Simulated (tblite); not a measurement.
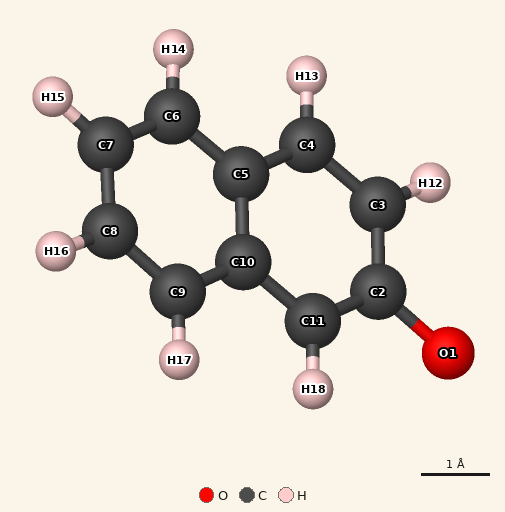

C10H7O (charge −1), before the relaxation. The picture is a ball-and-stick view, seen at a tilt.

Computed with GFN2-xTB geometry optimisation, gas phase in tblite 0.8.0.

```xyz
18

O     3.4056   -1.7910   -0.2016
C     2.2827   -0.9266   -0.1050
C     2.4500    0.4292    0.1129
C     1.3148    1.2679    0.2018
C     0.0459    0.6940    0.1096
C    -1.0685    1.5023    0.1976
C    -2.3262    0.9550    0.0904
C    -2.4427   -0.4007   -0.1048
C    -1.3480   -1.2460   -0.2107
C    -0.1035   -0.6802   -0.0998
C     1.0304   -1.4970   -0.2047
H     3.4490    0.8601    0.1946
H     1.4394    2.3407    0.3826
H    -0.8977    2.5594    0.3571
H    -3.1854    1.6243    0.1779
H    -3.4691   -0.8055   -0.1759
H    -1.4701   -2.3145   -0.3700
H     0.8846   -2.5654   -0.3635
```

**What does the optimiser find from here?**

C2 moves most after the best rigid fit: 0.12 Å. By element the largest moves are C 0.12 Å, O 0.08 Å, H 0.07 Å. Some distances before and after: O1–C2 1.420 → 1.256 Å, C2–C3 1.383 → 1.452 Å, C3–C4 1.414 → 1.356 Å, C9–C10 1.372 → 1.420 Å. Among the angles between lasting bonds that change: C3–C2–C11 121.8° → 114.5°, O1–C2–C11 117.5° → 124.1°, C2–C11–H18 122.5° → 117.7°. After 16 geometry steps the energy has fallen by 88.0 kJ/mol. The run took 0.2 s on 2 threads of AMD EPYC 7R43 64-Core Processor, with other jobs on the host.

The structure at the end:

```xyz
18

O     3.4040   -1.7129   -0.1936
C     2.3732   -1.0002   -0.1057
C     2.4607    0.4327    0.1102
C     1.3696    1.2317    0.2088
C     0.0585    0.7112    0.1050
C    -1.0842    1.5124    0.2006
C    -2.3447    0.9768    0.0986
C    -2.4918   -0.4040   -0.1056
C    -1.3972   -1.2142   -0.2052
C    -0.0776   -0.6982   -0.1059
C     1.0494   -1.5013   -0.2045
H     3.4576    0.8530    0.1929
H     1.4844    2.3014    0.3718
H    -0.9597    2.5793    0.3587
H    -3.2232    1.6075    0.1741
H    -3.4901   -0.8229   -0.1834
H    -1.5217   -2.2796   -0.3641
H     0.9240   -2.5669   -0.3643
```

After the run, drawn alike:

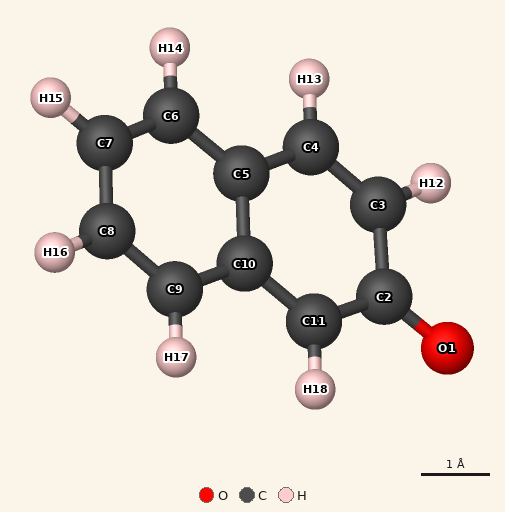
